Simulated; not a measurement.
# Foreign atoms in BN: formation energies and levels

Foreign atoms in BN (P6₃mc): Ge on a B site (Ge_B); Cu on a B site (Cu_B); Sr on a B site (Sr_B); La on a B site (La_B); Au on a B site (Au_B); Mg on a B site (Mg_B). All were run with r²SCAN. Each line is the lowest formation energy of one defect, its slope the charge, its dots the transition levels. Chemical potentials are those of the pure elements.

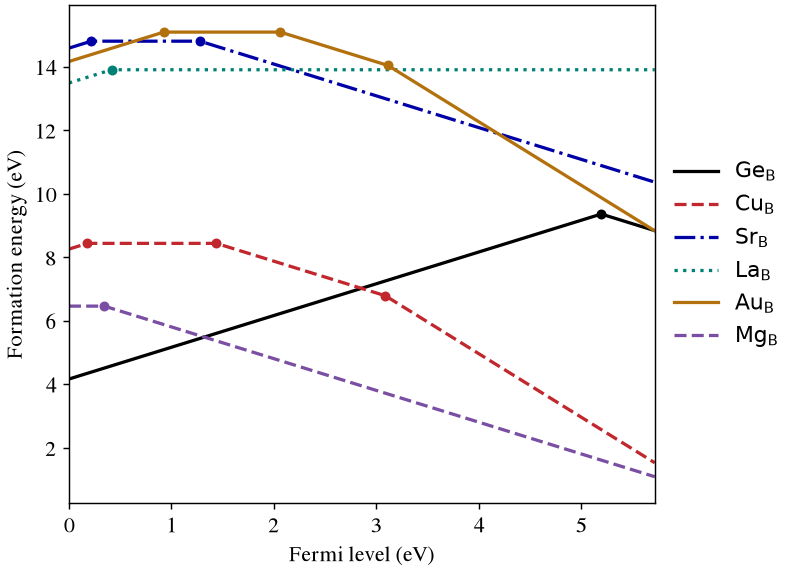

Mg_B is an acceptor with its level in the gap, 0.35 eV above the valence edge. La_B is a donor with its level in the gap, 5.30 eV below the conduction edge. Ge_B and Au_B can act either way, depending on the Fermi level.

| defect | charge states | transition levels above the valence edge (eV) |
| --- | --- | --- |
| Ge_B | +1 to −1 | +1/−1 at 5.20 |
| Cu_B | +1 to −2 | +1/0 at 0.18, 0/−1 at 1.44 and −1/−2 at 3.09 |
| Sr_B | +1 to −1 | +1/0 at 0.22 and 0/−1 at 1.28 |
| La_B | +1 to 0 | +1/0 at 0.42 |
| Au_B | +1 to −2 | +1/0 at 0.93, 0/−1 at 2.06 and −1/−2 at 3.12 |
| Mg_B | 0 to −1 | 0/−1 at 0.35 |

Charged states carry finite-size corrections of up to 0.85 eV. Levels within about 0.2 eV of a band edge can't be told from shallow ones in a cell of 128 atoms. The gap is 5.72 eV in r²SCAN, as a rule still less than the measured one. Compounds of the foreign elements can set lower chemical potentials, which raises each defect's energy by an amount of its own and leaves its levels alone; so compare slopes and levels rather than heights.

Values given without a source come from calculations.

Wall times in the study that this comes from, which may hold more runs than are used here, on shared hosts:

| run | level | formula | atoms | charge | k-mesh | cutoff | hardware | runs | wall time |
| --- | --- | --- | --- | --- | --- | --- | --- | --- | --- |
| relaxation of atoms | r2SCAN | GeB63N64; BN; CuB63N64 | 16 to 128 | -2 to +1 | 1×1×1 to 2×2×2 | 500 eV | 4 threads of Arm Neoverse V2 | 6 | 3.4 s to 9 min each |
| relaxation of atoms | r2SCAN, spin-polarised | GeB63N64; CuB63N64 | 128 | -1 to +1 | 1×1×1 | 500 eV | 4 threads of Arm Neoverse V2 | 5 | 6.8 to 16 min each |
| SCF and bands | r2SCAN | BN | 4 | 0 | 12×12×7 | 500 eV | 4 threads of Arm Neoverse V2 | 4 | 4.1 to 4.2 s each |
| SCF, from a saved state | r2SCAN | GeB63N64; CuB63N64 | 128 | -2 to +1 | 2×2×2 | 500 eV | 4 threads of Arm Neoverse V2 | 8 | 2 to 3.5 min each |
| SCF, from a saved state | r2SCAN, spin-polarised | GeB63N64 | 128 | 0 | 2×2×2 | 500 eV | 4 threads of Arm Neoverse V2 | 2 | 4.7 to 6.4 min each |
| SCF and fields at the nuclei, from a saved state | r2SCAN, spin-polarised | GeB63N64; CuB63N64 | 128 | -1 to +1 | 2×2×2 | 500 eV | 4 threads of Arm Neoverse V2 | 5 | 6.1 to 7.8 min each |
| SCF | r2SCAN | BN | 16 | 0 | 4×4×4 | 500 eV | 4 threads of Arm Neoverse V2 | 2 | 4.6 s each |
| place-levels (post-processing) | r2SCAN | GeB63N64; CuB63N64 | 128 | 0 | – | – | 4 threads of Arm Neoverse V2 | 2 | 0.41 to 0.77 s each |
| relaxation of atoms | r2SCAN | various | 16 to 128 | -2 to +1 | 1×1×1 to 2×2×2 | 500 eV | 4 threads of Arm Neoverse V1 | 11 | 4.2 s to 12 min each |
| relaxation of atoms | r2SCAN, spin-polarised | various | 128 | -1 to +1 | 1×1×1 | 500 eV | 4 threads of Arm Neoverse V1 | 10 | 9.1 to 25 min each |
| SCF and bands | r2SCAN | BN | 4 | 0 | 12×12×7 | 500 eV | 4 threads of Arm Neoverse V1 | 8 | 4.9 to 5.5 s each |
| SCF, from a saved state | r2SCAN | various | 128 | -2 to +1 | 2×2×2 | 500 eV | 4 threads of Arm Neoverse V1 | 13 | 2.9 to 4.6 min each |
| SCF, from a saved state | r2SCAN, spin-polarised | SrB63N64; MgB63N64 | 128 | 0 | 2×2×2 | 500 eV | 4 threads of Arm Neoverse V1 | 6 | 8.9 to 11 min each |
| SCF and fields at the nuclei, from a saved state | r2SCAN, spin-polarised | various | 128 | -1 to +1 | 2×2×2 | 500 eV | 4 threads of Arm Neoverse V1 | 10 | 8.2 to 13 min each |
| SCF | r2SCAN | BN | 16 | 0 | 4×4×4 | 500 eV | 4 threads of Arm Neoverse V1 | 4 | 5.6 to 6 s each |
| place-levels (post-processing) | r2SCAN | various | 128 | 0 | – | – | 4 threads of Arm Neoverse V1 | 4 | 0.55 to 1.1 s each |

Each time is that of one step. Some steps read the files of earlier runs, which need not all be listed here.
